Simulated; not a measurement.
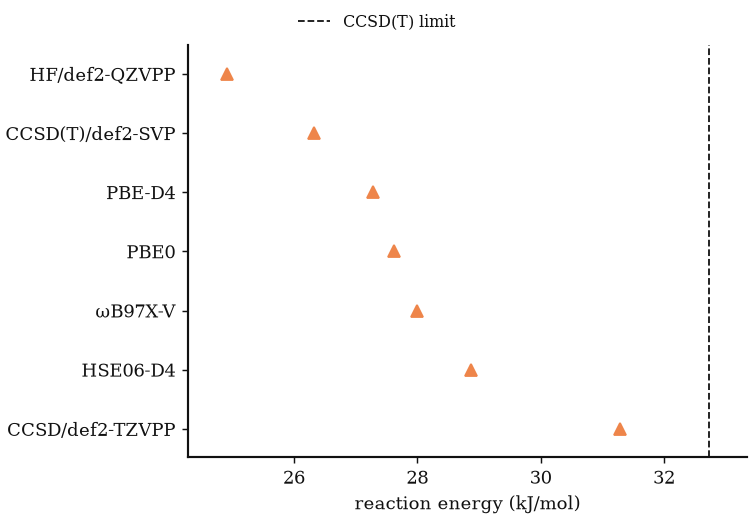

Electronic reaction energy of C₃H₉B (CBCC) + NH₃ (N) → C₂H₈BN (CBCN) + CH₄ (C) (SMILES in brackets) at several levels (functionals in def2-TZVPP unless a basis is named), isolated molecules at PBE0-D4 triple-zeta geometries, minima by their frequencies, no zero-point or thermal terms. The line is frozen-core CCSD(T) at the basis limit (MP2 extrapolated from triple and quadruple zeta, plus CCSD(T) less MP2 in a smaller set). No dispersion term is added to PBE0. The distance of CCSD(T)/def2-SVP and CCSD/def2-TZVPP to the limit includes basis error.

### What range do the values span, the line included?

From 24.9 kJ/mol (HF/def2-QZVPP) to 32.7 kJ/mol (CCSD(T) limit).

### Which level comes closest to the line (CCSD(T) limit), and which misses most?

Closest CCSD/def2-TZVPP (31.3 kJ/mol), against 32.7 kJ/mol; farthest HF/def2-QZVPP (24.9 kJ/mol).

Note: one conformer of each flexible molecule.
